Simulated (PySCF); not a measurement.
# C7H6ClN: runs on many settings

Aim: see how C7H6ClN (`C=Nc1cccc(Cl)c1`) answers to the choice of functional, basis, grid and SCF options.

Programs: PySCF 2.14.0, with density-fitted response routines of our own. Each step states its level of theory. These are calculated values for one molecule in the gas phase, unless marked as measured. Atoms are numbered from 0 throughout.

## (1) The molecule as given

15 atoms, charge 0, multiplicity 1; geometry from: GFN2-xTB.

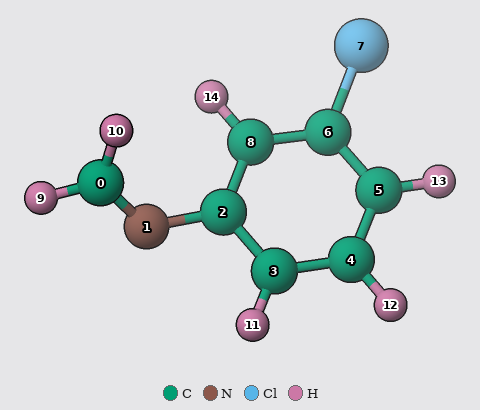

As it starts; carbon teal, nitrogen brown, chlorine blue, hydrogen pink, atoms numbered; sticks join atoms by distance.

## (2) TDDFT and polarisability: KT3/def2-SVPD

What the job is given:

```
{"job": {"kind": "uv", "xc": "KT3", "basis": "def2-SVPD", "nstates": 12, "ntriplets": 0, "tda": false, "grid": 4}, "charge": 0, "multiplicity": 1}
C     -2.783176     0.639284    -0.015730
N     -1.953165    -0.090851    -0.607696
C     -0.612370    -0.153453    -0.279018
C      0.000705    -1.405701    -0.211984
C      1.352261    -1.500114     0.049713
C      2.122924    -0.360432     0.219049
C      1.513126     0.880265     0.130304
Cl     2.462993     2.313815     0.331003
C      0.156093     0.999055    -0.106384
H     -3.800046     0.654622    -0.380660
H     -2.558700     1.251176     0.862299
H     -0.602636    -2.288875    -0.349322
H      1.819556    -2.471007     0.112979
H      3.181365    -0.432386     0.410975
H     -0.303343     1.972591    -0.187441
```

Method: TDDFT KT3/def2-SVPD, vertical, gas phase, core orbitals frozen in the response.

Run with:

```
$ OMP_NUM_THREADS=1 python probes_run.py task.json out
```

One launch serves the whole session: the jobs run in the order shown.

Output:

```text
coarse grid: 14008 points
cycle   1  E = -793.1657194497  dE =  1.297e+00  |g| = 4.797e-01  |ddm| = 1.441e+01
cycle   2  E = -793.0474698034  dE =  1.182e-01  |g| = 8.090e-01  |ddm| = 5.306e+00
cycle   3  E = -793.2156955282  dE = -1.682e-01  |g| = 2.505e-01  |ddm| = 3.437e+00
cycle   4  E = -793.2318653465  dE = -1.617e-02  |g| = 5.676e-02  |ddm| = 6.771e-01
cycle   5  E = -793.2324228157  dE = -5.575e-04  |g| = 3.167e-02  |ddm| = 2.992e-01
cycle   6  E = -793.2327109473  dE = -2.881e-04  |g| = 9.049e-03  |ddm| = 1.188e-01
cycle   7  E = -793.2327323124  dE = -2.137e-05  |g| = 3.675e-03  |ddm| = 4.161e-02
cycle   8  E = -793.2327360572  dE = -3.745e-06  |g| = 7.865e-04  |ddm| = 1.091e-02
final grid: 351072 points
cycle   9  E = -793.2815131795  dE = -8.784e-05  |g| = 1.380e-02  |ddm| = 5.271e-01
cycle  10  E = -793.2814247297  dE =  8.845e-05  |g| = 2.195e-02  |ddm| = 1.184e-01
cycle  11  E = -793.2815575238  dE = -1.328e-04  |g| = 4.169e-03  |ddm| = 8.559e-02
cycle  12  E = -793.2815621489  dE = -4.625e-06  |g| = 1.177e-03  |ddm| = 1.716e-02
cycle  13  E = -793.2815625132  dE = -3.644e-07  |g| = 3.714e-04  |ddm| = 4.361e-03
cycle  14  E = -793.2815625462  dE = -3.295e-08  |g| = 1.396e-04  |ddm| = 1.860e-03
cycle  15  E = -793.2815625514  dE = -5.260e-09  |g| = 5.535e-05  |ddm| = 5.508e-04
cycle  16  E = -793.2815625522  dE = -8.040e-10  |g| = 1.372e-05  |ddm| = 1.575e-04
converged SCF energy = -793.2815625522

Static polarisability (au): isotropic 107.964, principal 61.857 115.608 146.426

Singlet excitations
state   eV       nm        f      main configurations
  1   3.8529    321.8   0.06576   H->L 0.92
  2   4.1767    296.8   0.01526   H-1->L 0.85, H->L+1 0.11
  3   4.7666    260.1   0.03801   H->L+1 0.67, H-2->L 0.10
  4   5.0196    247.0   0.01983   H-2->L 0.68, H->L+2 0.14
  5   5.4169    228.9   0.01271   H-3->L 0.81, H->L+2 0.12
  6   5.4300    228.3   0.00731   H->L+3 0.80
  7   5.5214    224.6   0.02319   H->L+2 0.37, H-1->L+1 0.19, H->L+3 0.18
  8   5.5823    222.1   0.02867   H-2->L+1 0.43, H-1->L+2 0.25, H-1->L+1 0.22
  9   5.9116    209.7   0.04187   H->L+4 0.78, H-1->L+1 0.10
 10   6.0320    205.5   0.07609   H-4->L 0.19, H-1->L+1 0.18, H-1->L+3 0.18
 11   6.0531    204.8   0.02660   H-1->L+3 0.78
 12   6.1366    202.0   0.29685   H-4->L 0.43, H-1->L+2 0.20
```

Wall time 2.6 min (1 thread of Intel Xeon at 2.70GHz, shared host); peak memory 0.74 GiB.

The orbitals next to the gap, with their largest atomic shares:

| orbital | eV | atoms |
| --- | --- | --- |
| HOMO−3 | -7.76 | Cl7 77 %, C6 9 %, C5 4 % |
| HOMO−2 | -7.10 | N1 28 %, C0 13 %, C2 12 % |
| HOMO−1 | -6.39 | C8 23 %, Cl7 20 %, C6 15 % |
| HOMO | -5.82 | N1 27 %, C5 15 %, C3 12 % |
| LUMO | -2.35 | C0 31 %, N1 25 %, C5 7 % |
| LUMO+1 | -1.44 | C4 19 %, C6 19 %, C8 18 % |
| LUMO+2 | -0.81 | C2 16 %, N1 16 %, C5 15 % |

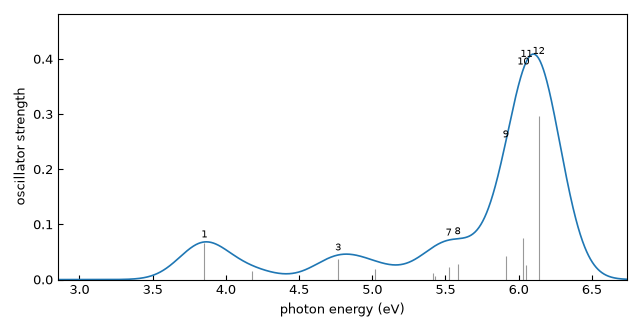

Absorption spectrum from the 12 singlet states computed; above the last one it falls off for lack of states. Lines are broadened to a width of 0.40 eV (Gaussian).

Further results of this job:

| property | computed |
| --- | --- |
| dipole moment (D) | 1.54 |
| polarisability (Å³) | 16.00 |
| HOMO–LUMO gap (eV) | 3.47 |
| −ε(HOMO) (eV) | 5.82 |

## (3) Ultraviolet spectrum: CAM-B3LYP/def2-SVPD

Settings changed since step 2:

```diff
@@ -1,2 +1,2 @@
-{"job": {"kind": "uv", "xc": "KT3", "basis": "def2-SVPD", "nstates": 12, "ntriplets": 0, "tda": false, "grid": 4}, "charge": 0, "multiplicity": 1}
+{"job": {"kind": "uv", "xc": "CAM-B3LYP", "basis": "def2-SVPD", "nstates": 6, "ntriplets": 2, "tda": true, "scf": {"conv": 1e-07}, "grid": 4}, "charge": 0, "multiplicity": 1}
 C     -2.783176     0.639284    -0.015730
```

Level: TDA CAM-B3LYP/def2-SVPD, vertical, gas phase, core orbitals frozen in the response.

Output:

```text
final grid: 351072 points
cycle   1  E = -784.7071668818  dE =  1.853e+00  |g| = 4.002e-01  |ddm| = 1.200e+01
cycle   2  E = -784.7094746052  dE = -2.308e-03  |g| = 4.470e-01  |ddm| = 3.070e+00
cycle   3  E = -784.7529673745  dE = -4.349e-02  |g| = 7.810e-02  |ddm| = 1.500e+00
cycle   4  E = -784.7541506223  dE = -1.183e-03  |g| = 4.167e-02  |ddm| = 3.517e-01
cycle   5  E = -784.7545637024  dE = -4.131e-04  |g| = 9.563e-03  |ddm| = 1.206e-01
cycle   6  E = -784.7545869883  dE = -2.329e-05  |g| = 2.800e-03  |ddm| = 4.240e-02
cycle   7  E = -784.7545890362  dE = -2.048e-06  |g| = 1.099e-03  |ddm| = 1.205e-02
cycle   8  E = -784.7545894688  dE = -4.326e-07  |g| = 3.495e-04  |ddm| = 5.106e-03
cycle   9  E = -784.7545895123  dE = -4.342e-08  |g| = 1.342e-04  |ddm| = 1.648e-03
converged SCF energy = -784.7545895123

Static polarisability (au): isotropic 104.028, principal 62.076 112.452 137.557

Singlet excitations
state   eV       nm        f      main configurations
  1   4.3420    285.5   0.07104   H->L 0.63, H-2->L 0.20
  2   5.0661    244.7   0.00233   H->L+1 0.45, H-1->L 0.41
  3   5.9371    208.8   0.14853   H-2->L 0.35, H->L 0.23, H->L+1 0.14
  4   6.2492    198.4   0.18285   H-1->L 0.42, H->L+1 0.20, H-1->L+1 0.09
  5   6.3332    195.8   0.06476   H->L+2 0.45, H-2->L 0.24, H-1->L+1 0.12
  6   6.6068    187.7   0.01326   H->L+3 0.59

Triplet excitations (Tamm-Dancoff, eV): 3.3654 4.1496
```

Run time: 2 min. Hardware: 1 thread of Intel Xeon at 2.70GHz, shared host; peak memory 1.2 GiB.

This run: HOMO -8.02 eV, LUMO -0.33 eV; lowest singlet 4.34 eV.

## (4) NMR shieldings: mPW1PW91/pcSseg-1

Settings changed since step 3:

```diff
@@ -1,2 +1,2 @@
-{"job": {"kind": "uv", "xc": "CAM-B3LYP", "basis": "def2-SVPD", "nstates": 6, "ntriplets": 2, "tda": true, "scf": {"conv": 1e-07}, "grid": 4}, "charge": 0, "multiplicity": 1}
+{"job": {"kind": "nmr", "xc": "mPW1PW91", "basis": "pcSseg-1", "pop": true, "scf": {"aux": "def2-universal-jfit", "damp": 2.0, "max_cycle": 68}}, "charge": 0, "multiplicity": 1}
 C     -2.783176     0.639284    -0.015730
```

Level: GIAO mPW1PW91/pcSseg-1 NMR shielding, non-relativistic, gas phase.

Output:

```text
damping 2.00 in the first 6 cycles
final grid: 133432 points
cycle   1  E = -784.6112292415  dE =  1.660e+00  |g| = 3.910e-01  |ddm| = 4.021e+00
cycle   2  E = -784.1648228254  dE =  4.464e-01  |g| = 1.368e+00  |ddm| = 9.888e-01
cycle   3  E = -776.1721140398  dE =  7.993e+00  |g| = 5.163e+00  |ddm| = 3.486e+00
cycle   4  E = -681.7124504633  dE =  9.446e+01  |g| = 1.753e+01  |ddm| = 1.307e+01
cycle   5  E = -102.4179225325  dE =  5.793e+02  |g| = 2.126e+01  |ddm| = 4.062e+01
cycle   6  E = -438.9230044610  dE = -3.365e+02  |g| = 3.277e+01  |ddm| = 8.072e+01
cycle   7  E = -239.6031791442  dE =  1.993e+02  |g| = 2.868e+01  |ddm| = 7.517e+01
cycle   8  E = -689.9035232430  dE = -4.503e+02  |g| = 1.510e+01  |ddm| = 5.231e+01
cycle   9  E = -675.3363917940  dE =  1.457e+01  |g| = 1.490e+01  |ddm| = 8.074e+01
cycle  10  E = -716.7908147170  dE = -4.145e+01  |g| = 1.170e+01  |ddm| = 8.781e+01
cycle  11  E = -726.0653384680  dE = -9.275e+00  |g| = 1.051e+01  |ddm| = 9.649e+01
cycle  12  E = -770.7778609401  dE = -4.471e+01  |g| = 4.864e+00  |ddm| = 8.566e+01
cycle  13  E = -739.1012394141  dE =  3.168e+01  |g| = 1.088e+01  |ddm| = 5.127e+01
cycle  14  E = -780.8865767144  dE = -4.179e+01  |g| = 3.060e+00  |ddm| = 4.689e+01
cycle  15  E = -784.0378886709  dE = -3.151e+00  |g| = 1.474e+00  |ddm| = 9.824e+00
cycle  16  E = -784.5392886072  dE = -5.014e-01  |g| = 6.808e-01  |ddm| = 2.550e+00
cycle  17  E = -784.6229159542  dE = -8.363e-02  |g| = 3.183e-01  |ddm| = 9.705e-01
cycle  18  E = -784.6484469900  dE = -2.553e-02  |g| = 1.080e-01  |ddm| = 3.945e-01
cycle  19  E = -784.6511999361  dE = -2.753e-03  |g| = 3.426e-02  |ddm| = 1.169e-01
cycle  20  E = -784.6514291549  dE = -2.292e-04  |g| = 1.519e-02  |ddm| = 3.270e-02
cycle  21  E = -784.6514777800  dE = -4.863e-05  |g| = 7.558e-03  |ddm| = 2.164e-02
cycle  22  E = -784.6514920352  dE = -1.426e-05  |g| = 1.540e-03  |ddm| = 8.058e-03
cycle  23  E = -784.6514925632  dE = -5.280e-07  |g| = 6.752e-04  |ddm| = 2.525e-03
cycle  24  E = -784.6514926673  dE = -1.041e-07  |g| = 2.368e-04  |ddm| = 8.244e-04
cycle  25  E = -784.6514926815  dE = -1.427e-08  |g| = 4.890e-05  |ddm| = 3.055e-04
cycle  26  E = -784.6514926822  dE = -6.673e-10  |g| = 2.422e-05  |ddm| = 8.248e-05
converged SCF energy = -784.6514926822

GIAO shielding tensors (ppm)
atom      isotropic    diamagn.    paramagn.     s11        s22        s33       span
  0 C       30.837     255.330    -224.493    -52.898     16.896    128.514    181.413
  1 N     -143.303     329.090    -472.393   -481.305   -169.375    220.772    702.077
  2 C       27.889     256.363    -228.475    -56.694      3.068    137.291    193.985
  3 C       58.316     249.616    -191.300    -35.936     41.451    169.433    205.369
  4 C       50.774     254.523    -203.749    -58.018     36.191    174.150    232.169
  5 C       54.706     249.595    -194.889    -43.548     48.888    158.779    202.327
  6 C       39.797     255.409    -215.612    -59.009     53.629    124.770    183.779
  7 Cl     704.682    1144.743    -440.062    531.520    576.502   1006.023    474.503
  8 C       64.922     250.762    -185.840    -16.030     61.934    148.863    164.893
  9 H       24.331      28.034      -3.703     22.608     24.772     25.613      3.005
 10 H       24.082      31.541      -7.459     21.146     23.905     27.195      6.049
 11 H       24.471      31.053      -6.582     21.135     24.774     27.505      6.370
 12 H       24.170      29.763      -5.592     20.921     24.855     26.735      5.813
 13 H       24.374      30.312      -5.938     20.299     23.898     28.926      8.627
 14 H       24.952      32.138      -7.186     20.301     24.583     29.972      9.671
```

It took 81 s on 1 thread of Intel Xeon at 2.70GHz, shared host; peak memory 0.86 GiB.

The run ended normally, but its values are not to be used for the molecule: the fitting basis def2-universal-jfit is not made for Coulomb and exchange fitting here.

## (5) Indirect couplings: OPBE/pcSseg-0

Settings changed since step 4:

```diff
@@ -1,2 +1,2 @@
-{"job": {"kind": "nmr", "xc": "mPW1PW91", "basis": "pcSseg-1", "pop": true, "scf": {"aux": "def2-universal-jfit", "damp": 2.0, "max_cycle": 68}}, "charge": 0, "multiplicity": 1}
+{"job": {"kind": "j", "xc": "OPBE", "basis": "pcSseg-0"}, "charge": 0, "multiplicity": 1}
 C     -2.783176     0.639284    -0.015730
```

Method: OPBE/pcSseg-0 indirect spin-spin coupling, non-relativistic, gas phase.

Output:

```text
coarse grid: 14008 points
cycle   1  E = -783.7992159721  dE =  1.248e+00  |g| = 3.586e-01  |ddm| = 4.833e+00
cycle   2  E = -783.7210849262  dE =  7.813e-02  |g| = 6.546e-01  |ddm| = 1.487e+00
cycle   3  E = -783.8299237102  dE = -1.088e-01  |g| = 1.682e-01  |ddm| = 9.129e-01
cycle   4  E = -783.8366150894  dE = -6.691e-03  |g| = 5.718e-02  |ddm| = 2.288e-01
cycle   5  E = -783.8373634248  dE = -7.483e-04  |g| = 2.079e-02  |ddm| = 9.293e-02
cycle   6  E = -783.8374740334  dE = -1.106e-04  |g| = 8.080e-03  |ddm| = 3.848e-02
cycle   7  E = -783.8374926424  dE = -1.861e-05  |g| = 1.485e-03  |ddm| = 1.239e-02
cycle   8  E = -783.8374931551  dE = -5.127e-07  |g| = 6.303e-04  |ddm| = 2.373e-03
final grid: 133432 points
cycle   9  E = -783.8472296553  dE = -9.729e-05  |g| = 8.256e-03  |ddm| = 5.651e-02
cycle  10  E = -783.8472222855  dE =  7.370e-06  |g| = 9.538e-03  |ddm| = 2.681e-02
cycle  11  E = -783.8472420006  dE = -1.972e-05  |g| = 3.988e-03  |ddm| = 1.680e-02
cycle  12  E = -783.8472460468  dE = -4.046e-06  |g| = 6.989e-04  |ddm| = 4.432e-03
cycle  13  E = -783.8472461719  dE = -1.251e-07  |g| = 1.567e-04  |ddm| = 1.191e-03
cycle  14  E = -783.8472461777  dE = -5.766e-09  |g| = 9.073e-05  |ddm| = 4.074e-04
cycle  15  E = -783.8472461804  dE = -2.684e-09  |g| = 1.865e-05  |ddm| = 1.491e-04
cycle  16  E = -783.8472461804  dE = -6.867e-11  |g| = 9.960e-06  |ddm| = 4.130e-05
converged SCF energy = -783.8472461804

Indirect spin-spin couplings (Hz)
  i      j    bonds     total        FC       PSO       DSO        SD
  0 C    9 H    1    189.838   189.126    -0.069     0.782         -
  0 C   10 H    1    153.085   152.380    -0.135     0.841         -
  0 C   11 H    4     -1.361    -1.338     0.219    -0.241         -
  0 C   12 H    5      0.582     0.746     0.111    -0.276         -
  0 C   13 H    6     -1.317    -1.144     0.089    -0.262         -
  0 C   14 H    4     -1.278    -1.357    -0.146     0.224         -
  1 N    9 H    2     -8.632   -10.329     1.515     0.182         -
  1 N   10 H    2      6.539     4.732     1.589     0.218         -
  1 N   11 H    3     -1.829    -1.799     0.047    -0.077         -
  1 N   12 H    4     -0.395    -0.473    -0.034     0.112         -
  1 N   13 H    5      0.423     0.318    -0.019     0.124         -
  1 N   14 H    3     -1.033    -1.089     0.094    -0.037         -
  2 C    9 H    3     18.417    18.904     0.018    -0.506         -
  2 C   10 H    3     11.906    12.057    -0.244     0.093         -
  2 C   11 H    2     -6.200    -5.143    -0.934    -0.123         -
  2 C   12 H    3      9.847    10.193     0.054    -0.400         -
  2 C   13 H    4     -2.235    -2.066     0.171    -0.340         -
  2 C   14 H    2     -6.292    -5.191    -1.017    -0.084         -
  3 C    9 H    4     -2.174    -2.034     0.156    -0.296         -
  3 C   10 H    4     -1.272    -1.232     0.149    -0.189         -
  3 C   11 H    1    168.621   167.071     0.483     1.068         -
  3 C   12 H    2     -4.507    -3.215    -1.015    -0.276         -
  3 C   13 H    3      7.657     8.042     0.065    -0.451         -
  3 C   14 H    3      4.973     5.276     0.139    -0.442         -
  4 C    9 H    5      0.482     0.655     0.087    -0.259         -
  4 C   11 H    2     -4.850    -3.569    -0.988    -0.292         -
  4 C   12 H    1    167.478   165.959     0.523     0.995         -
  4 C   13 H    2     -5.470    -4.277    -0.923    -0.270         -
  4 C   14 H    4     -1.190    -0.978     0.182    -0.394         -
  5 C    9 H    6     -0.645    -0.468     0.064    -0.241         -
  5 C   10 H    6     -0.245    -0.141     0.023    -0.127         -
  5 C   11 H    3      8.322     8.701     0.072    -0.452         -
  5 C   12 H    2     -4.106    -2.925    -0.927    -0.255         -
  5 C   13 H    1    170.517   168.795     0.619     1.103         -
  5 C   14 H    3      4.904     5.245     0.100    -0.441         -
  6 C    9 H    5      0.654     0.780     0.103    -0.229         -
  6 C   10 H    5      0.341     0.316     0.038    -0.013         -
  6 C   11 H    4     -2.549    -2.409     0.198    -0.338         -
  6 C   12 H    3     11.862    12.160     0.094    -0.392         -
  6 C   13 H    2     -9.034    -8.029    -0.898    -0.108         -
  6 C   14 H    2     -9.501    -8.504    -0.926    -0.071         -
  8 C    9 H    4     -2.512    -2.402     0.162    -0.272         -
  8 C   10 H    4     -1.333    -1.525    -0.078     0.270         -
  8 C   11 H    3      5.587     5.881     0.150    -0.444         -
  8 C   12 H    4     -2.379    -2.117     0.127    -0.389         -
  8 C   13 H    3      5.240     5.573     0.110    -0.444         -
  8 C   14 H    1    166.170   164.357     0.584     1.229         -
  9 H   10 H    2      3.226     4.933     1.390    -3.098         -
  9 H   12 H    6     -0.641    -0.075     0.377    -0.944         -
  9 H   13 H    7     -0.406     0.180     0.393    -0.979         -
  9 H   14 H    5     -0.215     0.195     0.256    -0.666         -
 10 H   11 H    5     -0.375     0.191     0.369    -0.935         -
 10 H   12 H    6     -0.646    -0.120     0.351    -0.878         -
 10 H   13 H    7     -0.390     0.073     0.316    -0.780         -
 10 H   14 H    5      0.768    -0.213    -0.748     1.729         -
 11 H   12 H    3      5.498     5.840    -0.073    -0.269         -
 11 H   13 H    4     -0.684     0.329     0.705    -1.718         -
 12 H   13 H    3      5.613     5.864    -0.046    -0.204         -
 12 H   14 H    5     -0.658     0.368     0.738    -1.764         -
```

Wall time 26 s (1 thread of Intel Xeon at 2.70GHz, shared host); peak memory 0.6 GiB.

The basis is not made for couplings: without tight functions at the nuclei these values are rough.

A choice of the couplings up to four bonds, sorted by the number of bonds; isotopes 13C, 1H, 15N:

| pair | bonds | J (Hz) | Fermi contact (Hz) | dihedral (°) |
| --- | --- | --- | --- | --- |
| C0–H9 | 1 | 189.8 | 189.1 | – |
| C5–H13 | 1 | 170.5 | 168.8 | – |
| C3–H11 | 1 | 168.6 | 167.1 | – |
| C4–H12 | 1 | 167.5 | 166.0 | – |
| C8–H14 | 1 | 166.2 | 164.4 | – |
| C0–H10 | 1 | 153.1 | 152.4 | – |
| C6–H14 | 2 | -9.5 | -8.5 | – |
| C6–H13 | 2 | -9.0 | -8.0 | – |
| N1–H9 | 2 | -8.6 | -10.3 | – |
| N1–H10 | 2 | 6.5 | 4.7 | – |
| C2–H14 | 2 | -6.3 | -5.2 | – |
| C2–H11 | 2 | -6.2 | -5.1 | – |
| C4–H13 | 2 | -5.5 | -4.3 | – |
| C4–H11 | 2 | -4.8 | -3.6 | – |
| C3–H12 | 2 | -4.5 | -3.2 | – |
| C2–H9 | 3 | 18.4 | 18.9 | 177 |
| C2–H10 | 3 | 11.9 | 12.1 | -4 |
| C6–H12 | 3 | 11.9 | 12.2 | 180 |
| C2–H12 | 3 | 9.8 | 10.2 | 179 |
| C5–H11 | 3 | 8.3 | 8.7 | 180 |
| C3–H13 | 3 | 7.7 | 8.0 | -179 |
| H12–H13 | 3 | 5.6 | 5.9 | 0 |
| C8–H11 | 3 | 5.6 | 5.9 | -180 |
| H11–H12 | 3 | 5.5 | 5.8 | 0 |
| C6–H11 | 4 | -2.5 | -2.4 | – |
| C8–H9 | 4 | -2.5 | -2.4 | – |
| C8–H12 | 4 | -2.4 | -2.1 | – |
| C2–H13 | 4 | -2.2 | -2.1 | – |
| C3–H9 | 4 | -2.2 | -2.0 | – |
| C0–H11 | 4 | -1.4 | -1.3 | – |
| C8–H10 | 4 | -1.3 | -1.5 | – |
| C0–H14 | 4 | -1.3 | -1.4 | – |
| C3–H10 | 4 | -1.3 | -1.2 | – |

The spin-dipole term was not solved, so all couplings lack that part.

The response was solved for the nuclei of H alone, so couplings that need other nuclei can be missing.

Quadrupole couplings from the field gradients of the same density:

| atom | isotope | eQq/h (MHz) | η |
| --- | --- | --- | --- |
| Cl7 | 35Cl | -73.7 | 0.11 |
| N1 | 14N | -5.189 | 0.25 |

(Continued in part 2 of 2.)
